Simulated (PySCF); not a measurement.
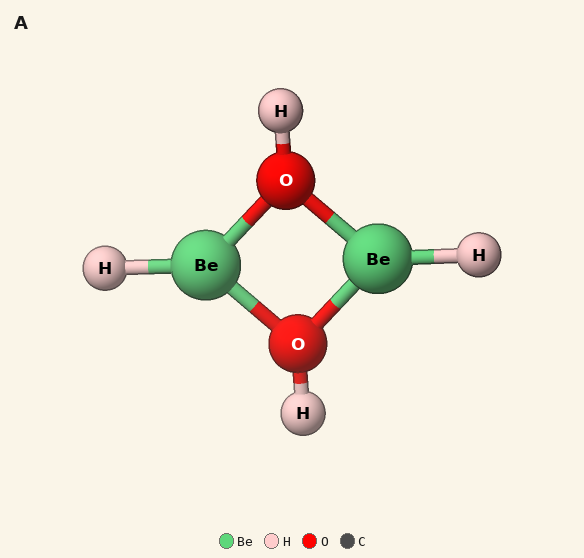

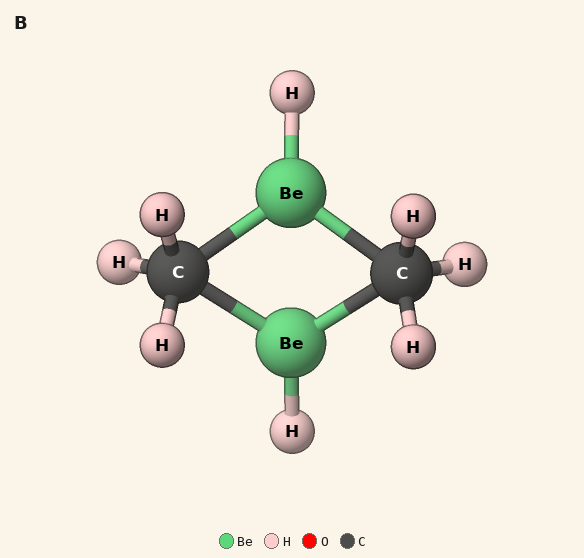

Two related species, optimised with PBE0-D3(BJ)/def2-SVP; properties computed with PySCF 2.14.0. Both: charge 0, singlet.

Question. Identify both.

Answer. A is (HBe-mu-OH)2, B is (HBe-mu-Me)2.

Compare them. With ωB97X-D/pcSseg-1: dipole moment (D), HOMO–LUMO gap (eV), HOMO energy (Kohn–Sham orbital) (eV). With B3LYP/def2-SVPD: lowest vertical singlet excitation (eV), mean static polarisability (bohr³).

```
                               quantity      A       B
                      dipole moment (D)   0.03    2.15
                     HOMO–LUMO gap (eV)  12.47   11.04
   HOMO energy (Kohn–Sham orbital) (eV)  −9.99  −10.00
lowest vertical singlet excitation (eV)   6.64    5.72
     mean static polarisability (bohr³)   41.5    59.2
```

Each is one conformer, and no frequency run is at hand to confirm it as a minimum.

Wall-clock times with 8 to 12 atoms in the input: wB97X-D/pcSseg-1 NMR shielding (2 runs), 3.3 to 5.6 s each; TDDFT B3LYP/def2-SVPD (2 runs), 7.4 to 16 s each; PBE0-D3(BJ)/def2-SVP geometry optimisation (2 runs), 6.7 to 18 s each. They ran on one thread (processor not recorded). Each time covers all that its run computed.
